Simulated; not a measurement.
# Density of states of amorphous 64HfO₂-36SiO₂ (mol %) by PBEsol, PBE, r²SCAN and HSE06

Amorphous 64HfO₂-36SiO₂ (mol %). The cell has 84 atoms. It was melted and quenched with a classical force field, with Zr in place of Hf, then relaxed with PBE. The same atoms were then run with PBEsol, PBE, r²SCAN and HSE06, each at the Γ point alone. Each curve has its zero at its own highest filled level.

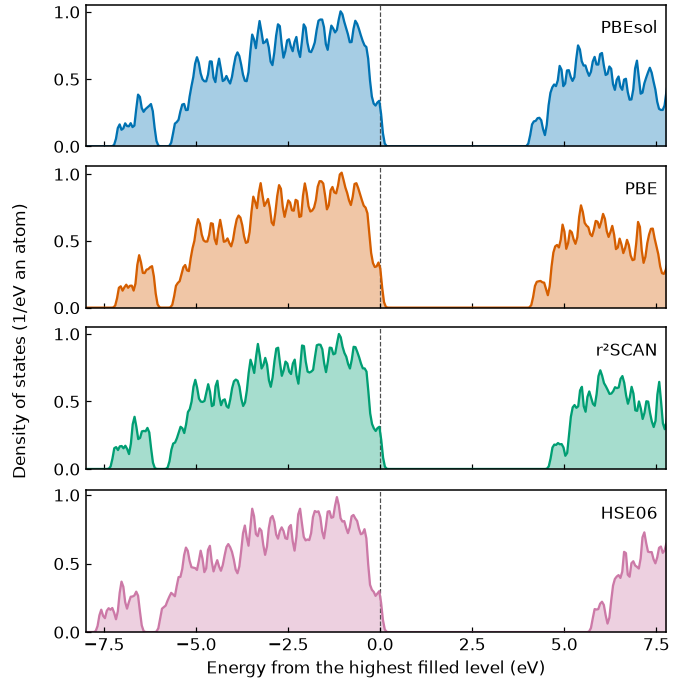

| functional | gap (eV) |
| --- | --- |
| PBEsol | 4.14 |
| PBE | 4.22 |
| r²SCAN | 4.70 |
| HSE06 | 5.83 |

From PBEsol to HSE06 the gap grows by 1.69 eV, from 4.14 to 5.83 eV. Spin–orbit coupling is left out.

Values given without a source come from calculations.

What the underlying runs cost (SCF and DOS, Hf9Si5O28, 84 atoms, k-mesh 1×1×1), all on 4 threads of Arm Neoverse V2, shared host:

| level | cutoff | wall time |
| --- | --- | --- |
| PBE | 420 eV | 28 s |
| HSE06 | 420 eV | 8.1 min |
| r2SCAN | 500 eV | 54 s |
| PBEsol | 420 eV | 29 s |
